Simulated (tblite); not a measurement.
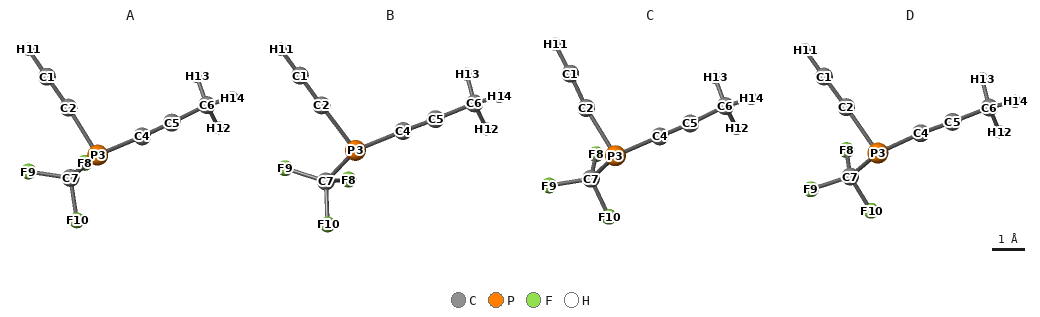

4 geometries from one relaxation of C$_{6}$H$_{4}$F$_{3}$P, in shuffled order. Style: ball-and-stick. Shown at a tilt.

Computed with GFN2-xTB geometry optimisation, gas phase in tblite. 

Q: Order the frames from highest to lowest energy.

A: B, A, C, D. They are steps 0, 57, 69, 133, at +0.988 eV, +0.070 eV, +0.047 eV relative to the last. The energy falls by 0.988 eV in 133 geometry steps. The atom that moves furthest after the best rigid fit is F8 (1.18 Å). Largest moves by element: F 1.18 Å, H 0.52 Å, P 0.35 Å, C 0.33 Å. Some distances before and after: C2–P3 1.843 → 1.767 Å, C7–F10 1.413 → 1.343 Å, P3–C7 1.843 → 1.904 Å, P3–C4 1.818 → 1.760 Å. Among the angles between lasting bonds that change: C2–P3–C7 106.6° → 93.6°, C2–P3–C4 109.6° → 98.5°, P3–C7–F8 107.1° → 114.5°. Among other motions, groups turn about P3–C7 by about 55°.
